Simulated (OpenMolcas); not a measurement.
**CH3Li (SMILES [Li][CH3]), step by step**

We compute a single-point energy (HF/STO-3G), then the energy (CASSCF(8,11)/STO-3G), then the energy (CASPT2(8,11)/STO-3G), then a single-point energy, then the energy (SC-NEVPT2(8,11)/STO-3G), then a single-point energy, then a single-point energy (MC-PDFT[tPBE](8,11)/STO-3G) of CH3Li. 

The calculation is run with OpenMolcas 26.06.

### 1 The system as given

CH3Li has 5 atoms, charge 0, and is taken as a singlet. SMILES: `[Li][CH3]`. The C2–H4 distance was set to 1.917 Å, away from the relaxed value. At this shape a bond of the SMILES string is far longer than usual.

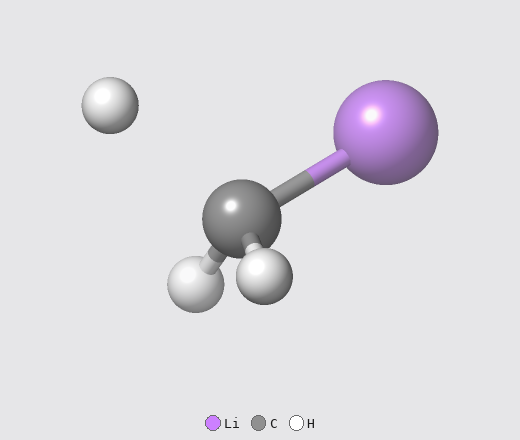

The structure, seen from a chosen angle (lithium purple, carbon grey, hydrogen white).

### 2 The energy at HF/STO-3G (run 1)

step1.inp

```
* CH3Li Hartree-Fock
&GATEWAY
BasLib
$CurrDir
Coord
5
angstrom
Li       1.386047       0.782896      -1.584693
C       -0.085153      -0.130084      -0.769313
H       -0.092793      -1.207854      -0.960573
H       -0.106170       0.039000       1.140100
H       -1.065893       0.226176      -1.098773
Basis
STO-3G
Group
NoSym
&SEWARD
&SCF
PrOrbitals
1 1
```

The basis set STO-3G is read from a file made from the Basis Set Exchange's data (not shown).

The run is started by

```bash
$ export MOLCAS_MEM=1860
$ pymolcas step1.inp > step1.log
```

Output, cut to the lines that bear on the results:

```text
--- Start Module: gateway ---
[...]
--- Stop Module: gateway /rc=_RC_ALL_IS_WELL_ ---
--- Start Module: seward ---
[...]
      Basis functions           13
--- Stop Module: seward /rc=_RC_ALL_IS_WELL_ ---
--- Start Module: scf ---
[...]
       Convergence after  11 Iterations
[...]
::    Total SCF energy                                -46.2273215123
[...]
      Total spin, S                                     0.0000000000
[...]
      Total electronic charge=   12.000000
      Total            charge=   -0.000000
[...]
      Dipole Moment (debye):
      Origin of the operator (angstrom)=    0.3370    0.1353   -0.9654
                   X=  3.0583E+00               Y=  1.7903E+00               Z= -2.7025E+00           Total=  4.4567E+00
      Quadrupole Moment (debye*angstrom):
[...]
--- Stop Module: scf /rc=_RC_ALL_IS_WELL_ ---
[...]
```

It took 1.3 s on 1 thread of Arm Neoverse V2, shared host; peak memory 0.37 GiB.

### 3 The energy at CASSCF(8,11)/STO-3G (run 2)

step2.inp

```
&GATEWAY
BasLib
$CurrDir
Coord
5
angstrom
Li       1.386047       0.782896      -1.584693
C       -0.085153      -0.130084      -0.769313
H       -0.092793      -1.207854      -0.960573
H       -0.106170       0.039000       1.140100
H       -1.065893       0.226176      -1.098773
Basis
STO-3G
Group
NoSym
&SEWARD
&RASSCF
FileOrb
$CurrDir/step1.ScfOrb
Spin
1
Nactel
8 0 0
Inactive
2
Ras2
11
OrbListing
Nothing
```

The basis set STO-3G is read from a file made from the Basis Set Exchange's data (not shown).

The run is started by

```bash
$ export MOLCAS_MEM=1860
$ pymolcas step2.inp > step2.log
```

Output, cut to the lines that bear on the results:

```text
--- Start Module: gateway ---
[...]
--- Stop Module: gateway /rc=_RC_ALL_IS_WELL_ ---
--- Start Module: seward ---
[...]
      Basis functions           13
--- Stop Module: seward /rc=_RC_ALL_IS_WELL_ ---
--- Start Module: rasscf ---
[...]
      Number of active orbitals                 11
[...]
      Spin quantum number                      0.0
[...]
      Active orbitals                           11
[...]
      Number of CSFs                         32670
[...]
      Number of root(s) required                 1
[...]
      Convergence after  5 iterations
[...]
      printout of CI-coefficients larger than  0.05 for root  1
      energy=     -46.378757
      conf/sym  11111111111     Coeff  Weight
             1  22220000000  -0.91071 0.82940
           261  22200002000   0.32637 0.10652
           285  22ud000ud00  -0.06489 0.00421
           349  22020000200   0.10886 0.01185
           417  20220000020   0.06320 0.00399
           443  ud2200000ud   0.06924 0.00479
      Natural orbitals and occupation numbers for root  1
      sym 1:   1.978955   1.970222   1.941768   1.751750   0.001038   0.011137   0.004015   0.240380   0.051928   0.025692
               0.023115
[...]
::    RASSCF root number  1 Total energy:    -46.37875726
[...]
      Total electronic charge=   12.000000
      Total            charge=   -0.000000
[...]
      Dipole Moment (debye):
      Origin of the operator (angstrom)=    0.3370    0.1353   -0.9654
                   X=  2.3442E+00               Y=  1.3879E+00               Z= -1.8525E+00           Total=  3.2944E+00
      Quadrupole Moment (debye*angstrom):
[...]
--- Stop Module: rasscf /rc=_RC_ALL_IS_WELL_ ---
[...]
```

Run time: 2.6 s. Hardware: 1 thread of Arm Neoverse V2, shared host; peak memory 0.37 GiB.

### 4 The energy at CASPT2(8,11)/STO-3G (run 3)

step3.input

```
&GATEWAY
 BasLib
 $CurrDir
 Coord
 5
 angstrom
 Li       1.386047       0.782896      -1.584693
 C       -0.085153      -0.130084      -0.769313
 H       -0.092793      -1.207854      -0.960573
 H       -0.106170       0.039000       1.140100
 H       -1.065893       0.226176      -1.098773
 Basis
 STO-3G
 Group
 NoSym

&SEWARD

&RASSCF
 FileOrb
 $CurrDir/step2.RasOrb
 Spin
 1
 Nactel
 8 0 0
 Inactive
 2
 Ras2
 11
 OrbListing
 Nothing

&CASPT2
 IPEA
 0.25
 Imaginary
 0.1
 Frozen
 1
```

The basis set STO-3G is read from a file made from the Basis Set Exchange's data (not shown).

The run is started by

```bash
$ export MOLCAS_MEM=1860
$ pymolcas step3.input > step3.log
```

Output, cut to the lines that bear on the results:

```text
--- Start Module: gateway ---
[...]
--- Stop Module: gateway /rc=_RC_ALL_IS_WELL_ ---
[...]
      Basis functions           13
[...]
--- Start Module: rasscf ---
[...]
      Number of active orbitals                 11
[...]
      Spin quantum number                      0.0
[...]
      Active orbitals                           11
[...]
      Number of CSFs                         32670
[...]
      Number of root(s) required                 1
[...]
      Convergence after  6 iterations
[...]
      printout of CI-coefficients larger than  0.05 for root  1
      energy=     -46.378757
      conf/sym  11111111111     Coeff  Weight
             1  22220000000  -0.91071 0.82940
           261  22200002000   0.32637 0.10652
           285  22ud000ud00  -0.06489 0.00421
           349  22020000200   0.10886 0.01185
           417  20220000020   0.06319 0.00399
           443  ud2200000ud   0.06924 0.00479
      Natural orbitals and occupation numbers for root  1
      sym 1:   1.978957   1.970224   1.941769   1.751752   0.001038   0.011137   0.004015   0.240378   0.051927   0.025690
               0.023113
[...]
::    RASSCF root number  1 Total energy:    -46.37875726
[...]
      Total electronic charge=   12.000000
      Total            charge=   -0.000000
[...]
      Dipole Moment (debye):
      Origin of the operator (angstrom)=    0.3370    0.1353   -0.9654
                   X=  2.3441E+00               Y=  1.3879E+00               Z= -1.8525E+00           Total=  3.2944E+00
      Quadrupole Moment (debye*angstrom):
[...]
--- Stop Module: rasscf /rc=_RC_ALL_IS_WELL_ ---
[...]
--- Start Module: caspt2 ---
[...]
 ###    WARNING: User changed nr of frozen orbitals.                         ###
 ###############################################################################
[...]
      E2 (Variational):          -0.0002511419
      Total energy:             -46.3790084065
[...]
      Reference weight:           0.99993
[...]
::    CASPT2 Root  1     Total energy:    -46.37900841
[...]
--- Stop Module: caspt2 /rc=_RC_ALL_IS_WELL_ ---
[...]
```

Wall time 14 s (1 thread of Arm Neoverse V2, shared host); peak memory 0.37 GiB.

### 5 The energy at CASPT2[IPEA 0](8,11)/STO-3G (run 4)

step4.input

```
* CH3Li CASPT2

&GATEWAY
 BASLIB
 $CurrDir
 COORD
 5
 angstrom
 Li       1.386047       0.782896      -1.584693
 C       -0.085153      -0.130084      -0.769313
 H       -0.092793      -1.207854      -0.960573
 H       -0.106170       0.039000       1.140100
 H       -1.065893       0.226176      -1.098773
 BASIS
 STO-3G
 GROUP
 NoSym

&SEWARD

&RASSCF
 FILEORB
 $CurrDir/step2.RasOrb
 SPIN
 1
 NACTEL
 8 0 0
 INACTIVE
 2
 RAS2
 11
 ORBLISTING
 Nothing

&CASPT2
 IPEA
 0
 IMAGINARY
 0.1
 FROZEN
 1
```

The basis set STO-3G is read from a file made from the Basis Set Exchange's data (not shown).

The run is started by

```bash
$ export MOLCAS_MEM=1860
$ pymolcas step4.input > step4.log
```

Output, cut to the lines that bear on the results:

```text
--- Start Module: gateway ---
[...]
--- Stop Module: gateway /rc=_RC_ALL_IS_WELL_ ---
[...]
      Basis functions           13
[...]
--- Start Module: rasscf ---
[...]
      Number of active orbitals                 11
[...]
      Spin quantum number                      0.0
[...]
      Active orbitals                           11
[...]
      Number of CSFs                         32670
[...]
      Number of root(s) required                 1
[...]
      Convergence after  6 iterations
[...]
      printout of CI-coefficients larger than  0.05 for root  1
      energy=     -46.378757
      conf/sym  11111111111     Coeff  Weight
             1  22220000000  -0.91071 0.82940
           261  22200002000   0.32637 0.10652
           285  22ud000ud00  -0.06489 0.00421
           349  22020000200   0.10886 0.01185
           417  20220000020   0.06319 0.00399
           443  ud2200000ud   0.06924 0.00479
      Natural orbitals and occupation numbers for root  1
      sym 1:   1.978957   1.970224   1.941769   1.751752   0.001038   0.011137   0.004015   0.240378   0.051927   0.025690
               0.023113
[...]
::    RASSCF root number  1 Total energy:    -46.37875726
[...]
      Total electronic charge=   12.000000
      Total            charge=   -0.000000
[...]
      Dipole Moment (debye):
      Origin of the operator (angstrom)=    0.3370    0.1353   -0.9654
                   X=  2.3441E+00               Y=  1.3879E+00               Z= -1.8525E+00           Total=  3.2944E+00
      Quadrupole Moment (debye*angstrom):
[...]
--- Stop Module: rasscf /rc=_RC_ALL_IS_WELL_ ---
[...]
--- Start Module: caspt2 ---
[...]
 ###    WARNING: User changed nr of frozen orbitals.                         ###
 ###############################################################################
[...]
      E2 (Variational):          -0.0002544292
      Total energy:             -46.3790116938
[...]
      Reference weight:           0.99993
[...]
::    CASPT2 Root  1     Total energy:    -46.37901169
[...]
--- Stop Module: caspt2 /rc=_RC_ALL_IS_WELL_ ---
[...]
```

Run time: 14 s. Hardware: 1 thread of Arm Neoverse V2, shared host; peak memory 0.37 GiB.

### 6 The energy at SC-NEVPT2(8,11)/STO-3G (run 5)

step5.inp

```
* CH3Li NEVPT2
&GATEWAY
BASLIB = $CurrDir
COORD
5
angstrom
Li       1.386047       0.782896      -1.584693
C       -0.085153      -0.130084      -0.769313
H       -0.092793      -1.207854      -0.960573
H       -0.106170       0.039000       1.140100
H       -1.065893       0.226176      -1.098773
BASIS = STO-3G
GROUP = NoSym
&SEWARD
&RASSCF
FILEORB = $CurrDir/step2.RasOrb
SPIN = 1
NACTEL = 8 0 0
INACTIVE = 2
RAS2 = 11
ORBLISTING = Nothing
&CASPT2
SC-NEVPT2
FROZEN = 1
```

The basis set STO-3G is read from a file made from the Basis Set Exchange's data (not shown).

The run is started by

```bash
$ export MOLCAS_MEM=1860
$ pymolcas step5.inp > step5.log
```

Output, cut to the lines that bear on the results:

```text
--- Start Module: gateway ---
[...]
--- Stop Module: gateway /rc=_RC_ALL_IS_WELL_ ---
[...]
      Basis functions           13
[...]
--- Start Module: rasscf ---
[...]
      Number of active orbitals                 11
[...]
      Spin quantum number                      0.0
[...]
      Active orbitals                           11
[...]
      Number of CSFs                         32670
[...]
      Number of root(s) required                 1
[...]
      Convergence after  6 iterations
[...]
      printout of CI-coefficients larger than  0.05 for root  1
      energy=     -46.378757
      conf/sym  11111111111     Coeff  Weight
             1  22220000000  -0.91071 0.82940
           261  22200002000   0.32637 0.10652
           285  22ud000ud00  -0.06489 0.00421
           349  22020000200   0.10886 0.01185
           417  20220000020   0.06319 0.00399
           443  ud2200000ud   0.06924 0.00479
      Natural orbitals and occupation numbers for root  1
      sym 1:   1.978957   1.970224   1.941769   1.751752   0.001038   0.011137   0.004015   0.240378   0.051927   0.025690
               0.023113
[...]
::    RASSCF root number  1 Total energy:    -46.37875726
[...]
      Total electronic charge=   12.000000
      Total            charge=   -0.000000
[...]
      Dipole Moment (debye):
      Origin of the operator (angstrom)=    0.3370    0.1353   -0.9654
                   X=  2.3441E+00               Y=  1.3879E+00               Z= -1.8525E+00           Total=  3.2944E+00
      Quadrupole Moment (debye*angstrom):
[...]
--- Stop Module: rasscf /rc=_RC_ALL_IS_WELL_ ---
[...]
--- Start Module: caspt2 ---
[...]
 ###    WARNING: User changed nr of frozen orbitals.                         ###
 ###############################################################################
[...]
      E2 (Variational):          -0.0002536149
[...]
      E2 (Variational):          -0.0002516265
      Total energy:             -46.3790088911
[...]
      Reference weight:           0.99993
[...]
::    SC-NEVPT2 Root  1     Total energy:    -46.37900889
[...]
--- Stop Module: caspt2 /rc=_RC_ALL_IS_WELL_ ---
[...]
```

Run time: 25 s. Hardware: 1 thread of Arm Neoverse V2, shared host; peak memory 0.37 GiB.

### 7 The energy at PC-NEVPT2(8,11)/STO-3G (run 6)

step6.input

```
* CH3Li NEVPT2
&GATEWAY
BasLib = $CurrDir
Coord
5
angstrom
Li       1.386047       0.782896      -1.584693
C       -0.085153      -0.130084      -0.769313
H       -0.092793      -1.207854      -0.960573
H       -0.106170       0.039000       1.140100
H       -1.065893       0.226176      -1.098773
Basis = STO-3G
Group = NoSym
&SEWARD
&RASSCF
FileOrb = $CurrDir/step2.RasOrb
Spin = 1
Nactel = 8 0 0
Inactive = 2
Ras2 = 11
OrbListing = Nothing
&CASPT2
PC-NEVPT2
Frozen = 1
```

The basis set STO-3G is read from a file made from the Basis Set Exchange's data (not shown).

The run is started by

```bash
$ export MOLCAS_MEM=1860
$ pymolcas step6.input > step6.log
```

Output, cut to the lines that bear on the results:

```text
--- Start Module: gateway ---
[...]
--- Stop Module: gateway /rc=_RC_ALL_IS_WELL_ ---
[...]
      Basis functions           13
[...]
--- Start Module: rasscf ---
[...]
      Number of active orbitals                 11
[...]
      Spin quantum number                      0.0
[...]
      Active orbitals                           11
[...]
      Number of CSFs                         32670
[...]
      Number of root(s) required                 1
[...]
      Convergence after  6 iterations
[...]
      printout of CI-coefficients larger than  0.05 for root  1
      energy=     -46.378757
      conf/sym  11111111111     Coeff  Weight
             1  22220000000  -0.91071 0.82940
           261  22200002000   0.32637 0.10652
           285  22ud000ud00  -0.06489 0.00421
           349  22020000200   0.10886 0.01185
           417  20220000020   0.06319 0.00399
           443  ud2200000ud   0.06924 0.00479
      Natural orbitals and occupation numbers for root  1
      sym 1:   1.978957   1.970224   1.941769   1.751752   0.001038   0.011137   0.004015   0.240378   0.051927   0.025690
               0.023113
[...]
::    RASSCF root number  1 Total energy:    -46.37875726
[...]
      Total electronic charge=   12.000000
      Total            charge=   -0.000000
[...]
      Dipole Moment (debye):
      Origin of the operator (angstrom)=    0.3370    0.1353   -0.9654
                   X=  2.3441E+00               Y=  1.3879E+00               Z= -1.8525E+00           Total=  3.2944E+00
      Quadrupole Moment (debye*angstrom):
[...]
--- Stop Module: rasscf /rc=_RC_ALL_IS_WELL_ ---
[...]
--- Start Module: caspt2 ---
[...]
 ###    WARNING: User changed nr of frozen orbitals.                         ###
 ###############################################################################
[...]
      E2 (Variational):          -0.0002536149
[...]
      E2 (Variational):          -0.0002516265
      Total energy:             -46.3790088911
[...]
      Reference weight:           0.99993
[...]
::    PC-NEVPT2 Root  1     Total energy:    -46.37901088
[...]
--- Stop Module: caspt2 /rc=_RC_ALL_IS_WELL_ ---
[...]
```

It took 25 s on 1 thread of Arm Neoverse V2, shared host; peak memory 0.37 GiB.

### 8 A single-point energy at MC-PDFT[tPBE](8,11)/STO-3G (run 7)

step7.input

```
* CH3Li MC-PDFT
>>> EXPORT MOLCAS_PRINT=2
&gateway
baslib=$CurrDir
coord
5
angstrom
Li       1.386047       0.782896      -1.584693
C       -0.085153      -0.130084      -0.769313
H       -0.092793      -1.207854      -0.960573
H       -0.106170       0.039000       1.140100
H       -1.065893       0.226176      -1.098773
basis=STO-3G
group=NoSym
&seward
&rasscf
fileorb=$CurrDir/step2.RasOrb
spin=1
nactel=8 0 0
inactive=2
ras2=11
orblisting=Nothing
&mcpdft
ksdft=T:PBE
```

The basis set STO-3G is read from a file made from the Basis Set Exchange's data (not shown).

The run is started by

```bash
$ export MOLCAS_MEM=1860
$ pymolcas step7.input > step7.log
```

Output, cut to the lines that bear on the results:

```text
--- Start Module: gateway ---
[...]
--- Stop Module: gateway /rc=_RC_ALL_IS_WELL_ ---
[...]
      Basis functions           13
[...]
--- Start Module: rasscf ---
[...]
      Number of active orbitals                 11
[...]
      Spin quantum number                      0.0
[...]
      Active orbitals                           11
[...]
      Number of CSFs                         32670
[...]
      Number of root(s) required                 1
[...]
      Convergence after  6 iterations
[...]
      printout of CI-coefficients larger than  0.05 for root  1
      energy=     -46.378757
      conf/sym  11111111111     Coeff  Weight
             1  22220000000  -0.91071 0.82940
           261  22200002000   0.32637 0.10652
           285  22ud000ud00  -0.06489 0.00421
           349  22020000200   0.10886 0.01185
           417  20220000020   0.06319 0.00399
           443  ud2200000ud   0.06924 0.00479
      Natural orbitals and occupation numbers for root  1
      sym 1:   1.978957   1.970224   1.941769   1.751752   0.001038   0.011137   0.004015   0.240378   0.051927   0.025690
               0.023113
[...]
::    RASSCF root number  1 Total energy:    -46.37875726
[...]
      Total electronic charge=   12.000000
      Total            charge=   -0.000000
[...]
      Dipole Moment (debye):
      Origin of the operator (angstrom)=    0.3370    0.1353   -0.9654
                   X=  2.3441E+00               Y=  1.3879E+00               Z= -1.8525E+00           Total=  3.2944E+00
      Quadrupole Moment (debye*angstrom):
[...]
--- Stop Module: rasscf /rc=_RC_ALL_IS_WELL_ ---
[...]
--- Start Module: mcpdft ---
[...]
 ###    WARNING: Deprecation warning: KSDF should be replaced                ###
 ###    with FUNC keyword                                                    ###
 ###############################################################################
[...]
::    MCPDFT root number  1 Total energy:    -46.55009840
--- Stop Module: mcpdft /rc=_RC_ALL_IS_WELL_ ---
[...]
```

It took 3.6 s on 1 thread of Arm Neoverse V2, shared host; peak memory 0.37 GiB.

### 9 What came out

```
                                                          quantity         value
                                    run 1, HF/STO-3G: total energy  -46.22732 Eh
                                   run 1, HF/STO-3G: dipole moment        4.46 D
                                     run 1, HF/STO-3G: HOMO energy      -5.87 eV
                                     run 1, HF/STO-3G: LUMO energy       2.25 eV
                                   run 1, HF/STO-3G: HOMO–LUMO gap       8.11 eV
                          run 2, CASSCF(8,11)/STO-3G: total energy  -46.37876 Eh
        run 2, CASSCF(8,11)/STO-3G: dipole moment (CASSCF density)        3.29 D
                          run 3, CASPT2(8,11)/STO-3G: total energy  -46.37901 Eh
        run 3, CASPT2(8,11)/STO-3G: dipole moment (CASSCF density)        3.29 D
                  run 4, CASPT2[IPEA 0](8,11)/STO-3G: total energy  -46.37901 Eh
run 4, CASPT2[IPEA 0](8,11)/STO-3G: dipole moment (CASSCF density)        3.29 D
                       run 5, SC-NEVPT2(8,11)/STO-3G: total energy  -46.37901 Eh
     run 5, SC-NEVPT2(8,11)/STO-3G: dipole moment (CASSCF density)        3.29 D
                       run 6, PC-NEVPT2(8,11)/STO-3G: total energy  -46.37901 Eh
     run 6, PC-NEVPT2(8,11)/STO-3G: dipole moment (CASSCF density)        3.29 D
                   run 7, MC-PDFT[tPBE](8,11)/STO-3G: total energy  -46.55010 Eh
 run 7, MC-PDFT[tPBE](8,11)/STO-3G: dipole moment (CASSCF density)        3.29 D
```

In words: One bond (run 1, HF/STO-3G) is far stretched, which a spin-restricted single reference describes badly; a broken-symmetry solution may lie lower. Mulliken charges (run 1, HF/STO-3G) run from -0.14 on C2 to +0.18 on Li1. Mulliken charges (run 5, SC-NEVPT2(8,11)/STO-3G) of the CASSCF density run from -0.12 on C2 to +0.07 on Li1; they depend strongly on the basis.
